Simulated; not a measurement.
**Single-point calculation, with input and output: W₃N₂**

W₃N₂ (P1, 10 atoms in the cell), computed with DFT PBE, scalar-relativistic, plane waves, PAW, no spin polarisation.

The structure was made by a generator, so it may or may not be a known phase. Figures and captions count atoms from 1; the log counts them from 0 in places.

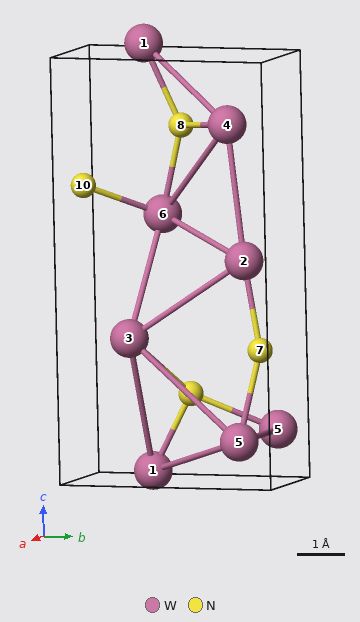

Figure 1. The structure as given in the input (ball-and-stick view of the cell of the calculation, seen slightly off an axis; atoms are numbered from 1 in the order of the input). An atom can appear more than once, as a periodic image.

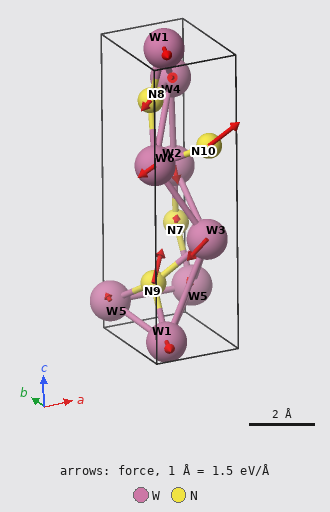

Figure 2. Forces on the atoms as red arrows (ball-and-stick view of the cell of the calculation, seen slightly off an axis; atoms are numbered from 1 in the order of the input). The largest act on N10 (1.93 eV/Å); N9 (1.81 eV/Å); W3 (1.56 eV/Å); W1 (1.36 eV/Å), among others. The geometry is not a stationary point of this energy.

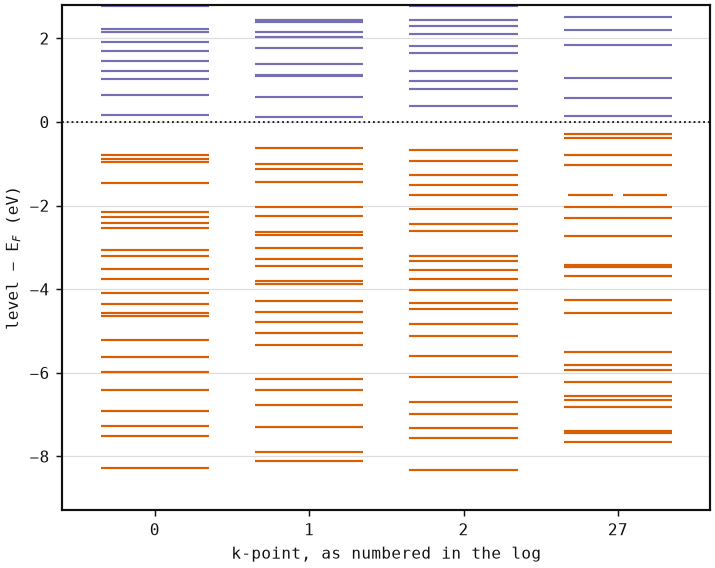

Figure 3. Kohn–Sham levels near the Fermi level (dotted) at the few k-points that the log prints; levels within 0.02 eV of each other stand side by side. The system is metallic on the full mesh.

These pictures come from the run below.

The input:
```yaml
crystal:
  lattice:
    - [2.8159536263, 0.0, 0.0]
    - [0.4597073255, 4.9287984425, 0.0]
    - [0.7084538351, 0.1766775657, 9.3731366028]
  atoms:
    - { symbol: W, position: [0.3287547538, 0.3196406657, 0.0179798519] }
    - { symbol: W, position: [0.7852640601, 0.8578158458, 0.5283734613] }
    - { symbol: W, position: [0.8325337513, 0.3143848545, 0.3419547574] }
    - { symbol: W, position: [0.699381892, 0.7763636576, 0.8438669256] }
    - { symbol: W, position: [0.9869539849, 0.8527011232, 0.1103075071] }
    - { symbol: W, position: [0.2426830034, 0.3760822702, 0.6167280507] }
    - { symbol: "N", position: [0.8534959012, 0.9370568478, 0.3219686381] }
    - { symbol: "N", position: [0.2582500837, 0.475015537, 0.825891143] }
    - { symbol: "N", position: [0.2895098924, 0.4992152193, 0.1988863729] }
    - { symbol: "N", position: [0.7231726772, 0.0917239789, 0.694043292] }
basis:
  ecutwfc: 420
kpoints:
  mp_grid: { grid: [6, 4, 2] }
hamiltonian:
  xc: pbe
scf:
  occupations: { method: gaussian, width: 0.1 }
  lower_state_search: "off"
output:
  forces: true
  stress: true
  eigenvalues: true
```

Command:
```bash
dft run input.yaml --threads 1 --pin off --max-ram 2560MiB --backend cpu --events-out ev --progress --plain --runs-dir out
```

Output:
```
Engine: dft, x86_64-unknown-linux-gnu
Pseudopotentials: kind: paw
Pseudopotential: W, paw, valence charge 14, recommended cutoff 420 eV (normal), W.paw
Pseudopotential: N, paw, valence charge 5, recommended cutoff 420 eV (normal), N.paw
Functional definition: PBE
  parameter kappa = 0.804
  parameter beta = 0.06672455060314922
  exchange = pbe_x(kappa = kappa, mu = beta*pi^2/3)
  correlation = pbe_c(beta = beta)
Crystal: 10 atoms, lattice volume = 130.092 Å³
Basis set: ecut = 420 eV, 2531 PW (Γ), exchange–correlation on 40×72×128 points (8 copies of the dense FFT grid, shifted against one another)
Bands: 63, of which v1, the nominal top of the filled ones, is band 52 counted from 1 (51 counted from 0)
Symmetry: 1 space group operations
Space group: P1 (ITA 1), of the structure as read, at distance tolerance 5.1e-5 Å
k-points: 28 of 48 (time reversal used)
Non-local potential: W, projectors of the file, l = 0: 3, l = 1: 2, l = 2: 2, l = 3: 1
Non-local potential: N, projectors of the file, l = 0: 2, l = 1: 2, l = 2: 1
PAW form: soft (Blöchl's): semilocal exchange-correlation on the pseudo side does not see the compensation charge
PAW one-centre angular grid: W, 590 points (default); XC on 64 Gauss nodes
PAW one-centre angular grid: N, 110 points (default); XC on 64 Gauss nodes
Initial density: superposition of atomic densities (neutral atoms: chi_scale 0, normalization atom), corrected by the library's trained network
Initial wavefunctions: pseudopotential atomic-orbital guess
Functional: x = pbe(κ = 0.804, μ = 0.2195149727645171), c = pbe(β = 0.06672455060314922)
SCF iter   1: F=—  HF=-63844.084250 eV  |F-HF|=—  |Δ(HF+E_count)|=         —  Δρ=1.16e-2  dr2=2.25e-1  ethr=1.77e-3  ⟨swp⟩=5.5  Hψ=6712  notcnv=0
preconditioner: auto → Kerker (q_TF=auto, 2.628 Å⁻¹)  [metal: Δε(μ)=0.064 eV  Ē_g=7.495 eV  σ=0.100 eV  W_gap=0.35  n_scr=38 (ndim 8)  ℏωp=24.4 eV  f_vac=0.000  D(μ)=5.16/eV (n_scr^D=40)]
SCF iter   2: F=—  HF=-63844.063197 eV  |F-HF|=—  |Δ(HF+E_count)|=   2.11e-2  Δρ=6.49e-3  dr2=8.02e-2  ethr=2.17e-4  ⟨swp⟩=1.0  Hψ=2044  notcnv=0
SCF iter   3: F=—  HF=-63844.053267 eV  |F-HF|=—  |Δ(HF+E_count)|=   9.93e-3  Δρ=9.19e-4  dr2=3.15e-3  ethr=7.71e-5  ⟨swp⟩=2.4  Hψ=2302  notcnv=0
SCF iter   4: F=—  HF=-63844.052944 eV  |F-HF|=—  |Δ(HF+E_count)|=   3.23e-4  Δρ=3.11e-4  dr2=3.89e-4  ethr=3.03e-6  ⟨swp⟩=2.2  Hψ=2248  notcnv=0
SCF iter   5: F=—  HF=-63844.052909 eV  |F-HF|=—  |Δ(HF+E_count)|=   3.51e-5  Δρ=1.12e-4  dr2=4.06e-5  ethr=3.74e-7  ⟨swp⟩=2.1  Hψ=2300  notcnv=0
SCF iter   6: F=—  HF=-63844.052890 eV  |F-HF|=—  |Δ(HF+E_count)|=   1.91e-5  Δρ=3.87e-5  dr2=3.14e-6  ethr=3.90e-8  ⟨swp⟩=2.0  Hψ=2353  notcnv=0
SCF iter   7: F=—  HF=-63844.052890 eV  |F-HF|=—  |Δ(HF+E_count)|=   4.65e-8  Δρ=1.19e-5  dr2=2.91e-7  ethr=3.02e-9  ⟨swp⟩=2.0  Hψ=2442  notcnv=0
SCF iter   8: F=-63844.052890 eV  HF=-63844.052890 eV  |F-HF|=7.32e-9  |Δ(HF+E_count)|=   5.64e-9  Δρ=3.33e-6  dr2=2.13e-8  ethr=9.62e-11  ⟨swp⟩=10.7  Hψ=6964  notcnv=0
SCF 1 converged in 8 iterations: F = -63844.052890 eV  dr2 = 2.13e-8
  greatest PAW one-centre occupation: 1.000 electrons in one spin orbital (limit 2), on the W atom at site 2 (counted from 0), in its partial waves of l = 0
SCF converged after 8 iterations
Free energy (F): -63844.052890 eV
Harris-Foulkes:  -63844.052890 eV  (|F-HF|=7.32e-9)
Internal energy: -63844.026967 eV  (E = F + TS)
E sigma→0 (E₀):  -63844.039928 eV
Entropy (-TS):   -0.025923 eV (-2.592 meV/atom)
Fermi energy:    18.610306 eV
--- Per-component energies (eV) ---
  E_band       = -669.038688
  E_kinetic    = 3221.661115
  E_local      = -5079.498758  (includes V_loc(G=0)·N_el)
  E_nonlocal   = 186.822568
  E_hartree    = 1780.572138
  E_xc         = -1838.283718
  E_vxc        = -1733.447115  (∫ρ·V_xc dr)
  E_paw        = -51883.536019  (= ΣΔE_a)
  E_vpaw       = -825.721265  (= ΣTr[D̂ρ^β])
  E_aug_tail   = 0.000006  (compensation charges beyond the density's cutoff)
  E_ewald      = -10231.764299
  E_smearing   = -0.025923  (= −TS)
  E_closure    = 0.000000  (closes the sum)
  Σ components = -63844.052890   (vs F -63844.052890, Δ=0.00e0)
--- Forces (eV/Å), atoms counted from 1 ---
  atom   1  W     -0.39268198    -1.29799343    -0.11764771
  atom   2  W     -0.00006895    -0.28584521    -0.87225825
  atom   3  W     -0.77778002     0.78655443    -1.09403272
  atom   4  W      0.47407699     0.66394848    -0.27907314
  atom   5  W     -0.06903720     0.33321871     0.34845253
  atom   6  W     -0.92898034     0.03669843    -0.44680857
  atom   7  N      0.03766136    -0.12349297     0.40904621
  atom   8  N     -0.53974721     0.00845580    -0.45517957
  atom   9  N      0.90598131     0.75490870     1.37024912
  atom  10  N      1.29058347    -0.87645116     1.13726055
  max |Σ_I F_I| component: 8.45e-6 eV/Å
--- Stress (GPa, compression-positive) ---
       -0.134968      -4.414371      -2.181884
       -4.414371       3.960203       1.417644
       -2.181884       1.417644       1.944188
  P = ⅓ Tr σ = 1.9231 GPa (19.231 kbar)
--- Band table (eV; the first three rows and the last of 28) ---
  k-point 0: bands = ["-56.0705", "-55.8307", "-55.8031", "-55.7670", "-55.6210", "-55.6186", "-20.6643", "-20.4617", "-20.4432", "-20.3812", "-20.3111", "-20.2381", "-20.0922", "-20.0666", "-20.0403", "-19.9579", "-19.7858", "-19.7518", "-19.6941", "-19.6402", "-19.6104", "-19.5938", "-19.4689", "-19.4600", "1.7820", "2.3976", "2.9897", "3.4578", "10.3267", "11.0928", "11.3244", "11.6902", "12.2051", "12.6283", "12.9970", "13.3880", "13.9659", "14.0397", "14.2584", "14.5193", "14.8442", "15.0874", "15.4046", "15.5377", "16.0671", "16.1941", "16.3305", "16.4607", "17.1469", "17.6513", "17.7282", "17.8274", "18.7778", "19.2486", "19.6474", "19.8366", "20.0681", "20.2974", "20.5316", "20.7621", "20.8434", "21.3878", "21.4633"]
  k-point 1: bands = ["-56.0705", "-55.8307", "-55.8030", "-55.7670", "-55.6210", "-55.6186", "-20.6665", "-20.4677", "-20.4404", "-20.3612", "-20.3296", "-20.2331", "-20.1223", "-20.0584", "-20.0085", "-19.9577", "-19.7942", "-19.7523", "-19.6948", "-19.6405", "-19.6067", "-19.5989", "-19.4685", "-19.4603", "1.9809", "2.0910", "3.1900", "3.3632", "10.5097", "10.7098", "11.3105", "11.8271", "12.1872", "12.4544", "13.2806", "13.5649", "13.8186", "14.0611", "14.3176", "14.7398", "14.7978", "15.1717", "15.3381", "15.5904", "15.8949", "15.9699", "16.3566", "16.5664", "17.1793", "17.4827", "17.6015", "17.9884", "18.7384", "19.1990", "19.6978", "19.7242", "19.9966", "20.3692", "20.6529", "20.7587", "20.9894", "21.0571", "21.4909"]
  k-point 2: bands = ["-56.0704", "-55.8292", "-55.7989", "-55.7689", "-55.6226", "-55.6209", "-20.6575", "-20.4967", "-20.3982", "-20.3729", "-20.2905", "-20.1992", "-20.0833", "-20.0576", "-20.0052", "-19.9573", "-19.7942", "-19.7520", "-19.7258", "-19.6785", "-19.6553", "-19.6053", "-19.4776", "-19.4652", "1.9820", "2.5164", "2.9097", "3.3391", "10.2929", "11.0557", "11.2780", "11.6186", "11.9014", "12.5054", "13.0037", "13.4813", "13.7738", "14.1443", "14.2781", "14.5794", "14.8571", "15.0647", "15.2873", "15.3984", "15.9935", "16.1661", "16.5203", "16.8640", "17.1010", "17.3455", "17.6766", "17.9413", "18.9969", "19.4092", "19.5863", "19.8385", "20.2708", "20.4309", "20.7122", "20.9095", "21.0534", "21.3744", "21.5882"]
  k-point 27: bands = ["-56.0276", "-55.7856", "-55.7512", "-55.7276", "-55.5841", "-55.5822", "-20.6805", "-20.5725", "-20.5622", "-20.5097", "-20.4071", "-20.3528", "-20.2972", "-20.2832", "-20.1776", "-20.1319", "-20.0687", "-19.9979", "-19.9809", "-19.9059", "-19.8482", "-19.7530", "-19.7087", "-19.6232", "2.9594", "3.2801", "3.4713", "3.8681", "10.9515", "11.1685", "11.2049", "11.7927", "11.9550", "12.0489", "12.3861", "12.6798", "12.7999", "13.1087", "14.0503", "14.3498", "14.9295", "15.1488", "15.1857", "15.8849", "16.3142", "16.5658", "16.8538", "16.8730", "17.5855", "17.8211", "18.2295", "18.3206", "18.7571", "19.1711", "19.6554", "20.4389", "20.8050", "21.1237", "21.8962", "21.9142", "22.0219", "22.3162", "22.7415"]
```

Summary:

```csv
quantity,value
outcome,converged
space group (tolerance 0.01 Å),P1 (1)
electrons treated,104
free energy,−63844.0529 eV
Fermi energy,18.610 eV
gap on the k-point mesh,none (metallic)
pressure,1.92 GPa
largest force (length of the vector),1.931 eV/Å
hardware,"1 thread of Intel Xeon @ 2.50GHz (Skylake/Cascade Lake), 189 GiB of memory available, shared host"
wall time,30 s
peak memory,0.46 GiB
```

Notes:

Spin–orbit coupling is left out, which matters for W.
